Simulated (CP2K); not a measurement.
# C2H5BO (SMILES CC1BO1) at PM6

What is the energy difference between two shapes of C2H5BO at PM6? 

Program for the calculation: CP2K 2026.2.

2 further runs of the same task are left out: 1 that didn't finish, 1 set aside as unsound or not needed.

### 1 The molecule

C2H5BO has 9 atoms, charge 0, and is taken as a singlet. As SMILES, `CC1BO1`. Geometry: relaxed at GFN2-xTB.

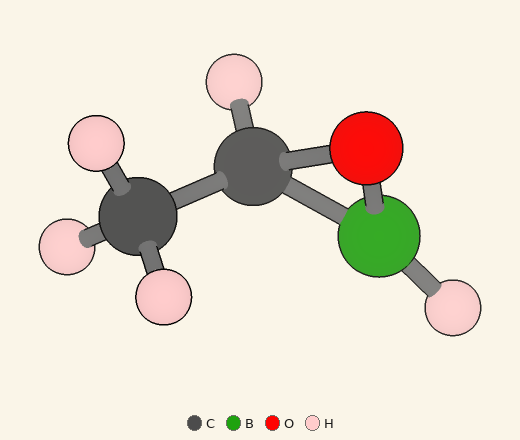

The structure, seen from a chosen angle (carbon dark grey, boron green, oxygen red, hydrogen pink).

### 2 Energy and forces at PM6

molecule.xyz

```xyz
9

C      0.081080     0.699260    -0.892990
C      0.113100    -0.541340    -0.029980
B     -0.445080    -0.619060     1.377760
O      0.844970    -0.397480     1.231490
H     -0.659270     0.571020    -1.679840
H     -0.187840     1.569090    -0.298030
H      1.050160     0.881400    -1.355590
H      0.434920    -1.432830    -0.562460
H     -1.232040    -0.730050     2.209650
```

mol.inp

```
&GLOBAL
   PROJECT mol
   RUN_TYPE ENERGY_FORCE
   PRINT_LEVEL MEDIUM
&END GLOBAL

&FORCE_EVAL
   METHOD Quickstep
   &DFT
      &QS
         METHOD PM6
         EPS_DEFAULT 1.0E-10
         &SE
            &COULOMB
               CUTOFF [angstrom] 50
               RC_RANGE [angstrom] 0
            &END COULOMB
            &EXCHANGE
               CUTOFF [angstrom] 50
               RC_RANGE [angstrom] 0
            &END EXCHANGE
         &END SE
      &END QS
      &POISSON
         PERIODIC NONE
         POISSON_SOLVER ANALYTIC
      &END POISSON
      &SCF
         SCF_GUESS ATOMIC
         EPS_SCF 1.0E-06
         MAX_SCF 150
         ADDED_MOS 2
         &DIAGONALIZATION
            ALGORITHM STANDARD
         &END DIAGONALIZATION
         &MIXING
            METHOD DIRECT_P_MIXING
            ALPHA 0.4
         &END MIXING
      &END SCF
      &PRINT
         &MOMENTS
            PERIODIC F
            REFERENCE COM
            MAX_MOMENT 1
         &END MOMENTS
         &MO ON
            ENERGIES T
            OCCUPATION_NUMBERS T
            NDIGITS 6
            &EACH
               QS_SCF 0
            &END EACH
            ADD_LAST NUMERIC
         &END MO
         &HIRSHFELD OFF
         &END HIRSHFELD
      &END PRINT
   &END DFT
   &SUBSYS
      &CELL
         ABC 18.3 19 19.9
         PERIODIC NONE
      &END CELL
      &TOPOLOGY
         COORD_FILE_NAME molecule.xyz
         COORD_FILE_FORMAT XYZ
         &CENTER_COORDINATES
         &END CENTER_COORDINATES
      &END TOPOLOGY
   &END SUBSYS
   &PRINT
      &FORCES ON
      &END FORCES
   &END PRINT
&END FORCE_EVAL
```

Launch:

```console
$ OMP_NUM_THREADS=1 cp2k.psmp mol.inp > mol.out
```

The log of the run:

```text
CP2K| version string:                                       CP2K version 2026.2
[...]
 GLOBAL| Method name                                                        CP2K
[...]
 GLOBAL| Run type                                                   ENERGY_FORCE
[...]
                             - Atoms:                                          9
[...]
                             - Spherical basis functions:                     21
[...]
 Number of electrons:                                                         22
[...]
     1 P_Mix/Diag. 0.40E+00    0.0     0.74963229       -18.2620158574 -1.83E+01
[...]
    18 DIIS/Diag.  0.19E-06    0.0     0.00000063       -24.2184667913 -1.27E-11
  *** SCF run converged in    18 steps ***
  Core-core repulsion energy [eV]:                           1315.15351586288807
  Core Hamiltonian energy [eV]:                             -1066.88030767518558
  Two-electron integral energy [eV]:                        -1814.58240892489084
  Electronic energy [eV]:                                   -1974.17151213763100
  Total energy [eV]:                                         -659.01799627474293
  Atomic reference energy [eV]:                               657.88684723186145
  Heat of formation [kcal/mol]:                               -26.08491867507639
[...]
 SE_DIPOLE| Moment [Debye]          1.22087679      -0.01027621       0.65904847
 SE_DIPOLE| Derivative [a.u.]       0.00000000       0.00000000       0.00000000
 ENERGY| Total FORCE_EVAL ( QS ) energy [hartree]            -24.218466791279077
 FORCES| Atomic forces [hartree/bohr]
 FORCES|   Atom     x               y               z               |f|
 FORCES|      1 -1.15473109E-03 -1.23914988E-02  1.20617339E-02   1.73311301E-02
 FORCES|      2 -8.54523881E-03  1.03853182E-03 -6.92386233E-02   6.97716749E-02
 FORCES|      3 -5.41036616E-02 -6.12496599E-03  3.36806147E-02   6.40242549E-02
 FORCES|      4  7.07796700E-02  1.32257375E-02  2.82633855E-02   7.73530915E-02
 FORCES|      5 -3.38285520E-03  1.21256832E-03 -4.32475920E-03   5.62295059E-03
 FORCES|      6 -6.28550249E-04  6.42726202E-03  6.74683135E-05   6.45827566E-03
 FORCES|      7  3.68860465E-03  2.11077474E-03 -1.88301647E-03   4.64832500E-03
 FORCES|      8  1.44194091E-03 -3.98511796E-03 -3.07522454E-03   5.23615935E-03
 FORCES|      9 -8.09517858E-03 -1.51329163E-03  4.44842112E-03   9.36004371E-03
 FORCES| Sum    -4.44089210E-16  6.93889390E-17  6.80011603E-16
 FORCES| Total atomic force                                       8.15135468E-16
[...]
```

Wall time 0.47 s (1 thread of Arm Neoverse N1, shared host); peak memory 0.13 GiB.

### 3 The distorted shape at the same level

molecule.xyz

```xyz
9

C      0.081665     0.715819    -1.025830
C      0.065170    -0.649484    -0.112972
B     -0.450154    -0.547631     1.614722
O      0.914077    -0.398844     1.436764
H     -0.664456     0.543618    -1.652521
H     -0.142891     1.517750    -0.291672
H      1.150758     0.881683    -1.409120
H      0.425171    -1.489082    -0.638901
H     -1.252806    -0.764641     2.165020
```

run.inp

```
&GLOBAL
  PROJECT run
  RUN_TYPE ENERGY_FORCE
  PRINT_LEVEL MEDIUM
&END GLOBAL
&FORCE_EVAL
  METHOD QUICKSTEP
  &DFT
    # Quickstep
    &QS
      METHOD PM6
      EPS_DEFAULT 1.0E-10
      &SE
        &COULOMB
          CUTOFF [angstrom] 50
          RC_RANGE [angstrom] 0
        &END COULOMB
        &EXCHANGE
          CUTOFF [angstrom] 50
          RC_RANGE [angstrom] 0
        &END EXCHANGE
      &END SE
    &END QS
    # cluster boundary conditions
    &POISSON
      PERIODIC NONE
      POISSON_SOLVER ANALYTIC
    &END POISSON
    &SCF
      SCF_GUESS ATOMIC
      EPS_SCF 1.0E-06
      MAX_SCF 150
      ADDED_MOS 2
      &DIAGONALIZATION
        ALGORITHM STANDARD
      &END DIAGONALIZATION
      &MIXING
        METHOD DIRECT_P_MIXING
        ALPHA 0.4
      &END MIXING
    &END SCF
    # extra output
    &PRINT
      &MOMENTS
        PERIODIC F
        REFERENCE COM
        MAX_MOMENT 1
      &END MOMENTS
      &MO ON
        ENERGIES T
        OCCUPATION_NUMBERS T
        NDIGITS 6
        &EACH
          QS_SCF 0
        &END EACH
        ADD_LAST NUMERIC
      &END MO
      &HIRSHFELD OFF
      &END HIRSHFELD
    &END PRINT
  &END DFT
  # structure
  &SUBSYS
    # box in angstrom
    &CELL
      ABC 18.4 19 19.8
      PERIODIC NONE
    &END CELL
    &TOPOLOGY
      COORD_FILE_NAME molecule.xyz
      COORD_FILE_FORMAT XYZ
      &CENTER_COORDINATES
      &END CENTER_COORDINATES
    &END TOPOLOGY
  &END SUBSYS
  # extra output
  &PRINT
    &FORCES ON
    &END FORCES
  &END PRINT
&END FORCE_EVAL
```

Launch:

```console
$ OMP_NUM_THREADS=1 cp2k.psmp run.inp > run.out
```

The log of the run:

```text
CP2K| version string:                                       CP2K version 2026.2
[...]
 GLOBAL| Method name                                                        CP2K
[...]
 GLOBAL| Run type                                                   ENERGY_FORCE
[...]
                             - Atoms:                                          9
[...]
                             - Spherical basis functions:                     21
[...]
 Number of electrons:                                                         22
[...]
     1 P_Mix/Diag. 0.40E+00    0.0     0.79828045       -18.4896730776 -1.85E+01
[...]
    18 DIIS/Diag.  0.28E-06    0.0     0.00000040       -24.1491135732 -1.15E-11
  *** SCF run converged in    18 steps ***
  Core-core repulsion energy [eV]:                           1241.42105245531275
  Core Hamiltonian energy [eV]:                             -1066.43572949759573
  Two-electron integral energy [eV]:                        -1664.23224438864077
  Electronic energy [eV]:                                   -1898.55185169191600
  Total energy [eV]:                                         -657.13079923660325
  Atomic reference energy [eV]:                               657.88684723186145
  Heat of formation [kcal/mol]:                                17.43488233922568
[...]
 SE_DIPOLE| Moment [Debye]          1.67972900       0.00194921       0.37177102
 SE_DIPOLE| Derivative [a.u.]       0.00000000       0.00000000       0.00000000
 ENERGY| Total FORCE_EVAL ( QS ) energy [hartree]            -24.149113573225733
 FORCES| Atomic forces [hartree/bohr]
 FORCES|   Atom     x               y               z               |f|
 FORCES|      1  5.78243483E-02 -4.94240912E-02  9.50983414E-02   1.21778859E-01
 FORCES|      2 -1.12019465E-02  6.95384624E-02  5.37741671E-02   8.86157007E-02
 FORCES|      3  1.78657096E-01  1.69861384E-02 -1.45863235E-01   2.31263854E-01
 FORCES|      4 -7.10057680E-02 -8.47995494E-03 -3.14212090E-02   7.81090334E-02
 FORCES|      5 -3.25252577E-02  8.89745861E-04 -4.23524505E-02   5.34079966E-02
 FORCES|      6  1.77660009E-03  5.29908745E-04 -1.17278260E-02   1.18734583E-02
 FORCES|      7 -2.95421591E-02 -3.65960562E-03  2.91368323E-03   2.99102228E-02
 FORCES|      8  8.70210338E-03 -5.71687335E-03  8.17111734E-03   1.32354223E-02
 FORCES|      9 -1.02685017E-01 -2.06637303E-02  7.14074115E-02   1.26768375E-01
 FORCES| Sum     3.19189120E-16  4.71844785E-16  9.15933995E-16
 FORCES| Total atomic force                                       1.07863538E-15
[...]
```

Run time: 0.46 s. Hardware: 1 thread of Arm Neoverse N1, shared host; peak memory 0.13 GiB.

### 4 What came out

At PM6:

| quantity | value |
| --- | --- |
| first shape: total energy | -24.21847 Eh |
| first shape: dipole moment | 1.39 D |
| first shape: HOMO energy | -10.33 eV |
| first shape: LUMO energy | 0.65 eV |
| first shape: HOMO–LUMO gap | 10.98 eV |
| first shape: heat of formation at this unrelaxed shape | -26.1 kcal/mol |
| first shape: largest force on an atom | 3.978 eV/Å |
| distorted shape: total energy | -24.14911 Eh |
| distorted shape: dipole moment | 1.72 D |
| distorted shape: HOMO energy | -9.57 eV |
| distorted shape: LUMO energy | 0.60 eV |
| distorted shape: HOMO–LUMO gap | 10.17 eV |
| distorted shape: heat of formation at this unrelaxed shape | 17.4 kcal/mol |
| distorted shape: largest force on an atom | 11.892 eV/Å |
| energy change with the atoms displaced | 1.887 eV |

With the atoms displaced the energy rises by 1.89 eV (182 kJ/mol). The first shape isn't relaxed at this level, so the change isn't measured from a minimum. The largest force (first shape) is 3.98 eV/Å: the shape isn't a stationary point for this species at this level.
